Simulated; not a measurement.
## Run report: CF₂, single-point calculation

The run: single-point calculation of CF₂. Method and program: CAM-B3LYP/def2-SVP, RKS.

The geometry was optimised with r2SCAN/def2-SVP.

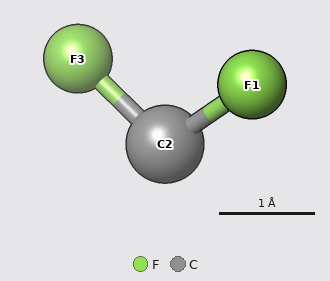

Figure 1. The input geometry (ball-and-stick view, seen at a tilt; atoms are numbered from 1 in the order of the input).

### Input
```yaml
crystal:
  periodic: [false, false, false]
  atoms:
    - {symbol: F, position_ang: [2.047709, -0.268117, 0.544028]}
    - {symbol: C, position_ang: [1.265247, -0.075029, -0.479337]}
    - {symbol: F, position_ang: [2.070524, -0.043074, -1.502720]}
basis:
  gaussian:
    orbitals: def2-SVP
hamiltonian:
  xc: {name: CAM-B3LYP}
```

Hardware: 8 threads of Arm Neoverse V2, 24 GiB of memory available, shared host.

Launched with:
```bash
dft run run.yaml --threads 8 --pin off --max-ram 17400MiB --events-out events.jsonl --progress --plain --runs-dir runs
```

### What the program printed
```
Functional definition: CAM-B3LYP
  name "CAM-B3LYP"
  parameter alpha = 0.19
  parameter beta = 0.46
  parameter omega = 0.33/bohr
  parameter ac = 0.81
  exchange = (1 - alpha - beta)*b88_x + beta*b88_x_sr(omega) + alpha*exact_x + beta*exact_x_lr(omega)
  correlation = (1 - ac)*vwn5_c + ac*lyp_c
408 factors; integrals over basis functions are off by at most 1.0e-3 eV
84 factors; integrals over basis functions are off by at most 1.2e-5 eV
mean field evaluation 1: about -6460.1762 eV, gradient 2.7e1 eV
mean field evaluation 2: about -6459.7038 eV, gradient 3.3e1 eV
mean field evaluation 4: about -6461.2859 eV, gradient 2.6e-1 eV
mean field evaluation 8: about -6461.2843 eV, gradient 5.6e-3 eV
mean field -6461.28433289 eV, -237.4478196180 hartree, gradient 5.3e-5 eV, S^2 0.000000; 0 other end points of the search recorded, 0 dependent functions left out
reference -6461.28438504 eV, -237.4478215345 hartree; 12, 12 occupied and 30, 30 virtual orbitals, 408 factors
Total energy: -6461.28438504 eV, -237.4478215345 hartree
```

### Summary

- outcome: converged
- total energy: −237.447822 hartree
- basis functions: 42
- SCF solution under orbital rotations: stable
- peak memory: 0.083 GiB

Timing: the run behind this (3 atoms in its input) took 0.18 s of wall time on 8 threads of Arm Neoverse V2. The machine was shared with other jobs. The program was a development build.
